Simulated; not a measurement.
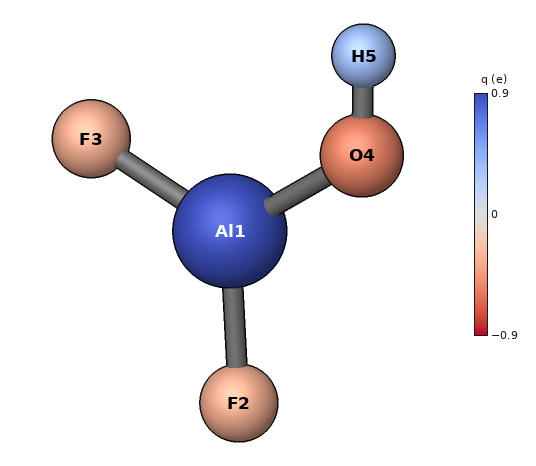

Atoms are coloured by their Mulliken charges. The computed structure is the end point of a PBE0-D4/def2-TZVP optimisation. Method: RKS PBE0-D4/def2-TZVP.

Give the Mulliken charges atom by atom.

| atom | value (e) |
| --- | --- |
| Al1 | 0.87 |
| F2 | −0.33 |
| F3 | −0.34 |
| O4 | −0.53 |
| H5 | 0.33 |

Mulliken values depend strongly on the basis set and can even reverse the polarity of a bond.

Run time: the PBE0-D4/def2-TZVP vibrational analysis behind this (5 atoms in its input) took 45 s on 4 threads of Intel Xeon at 2.5 GHz. The host was shared, so the time is rough. The program was a development build.
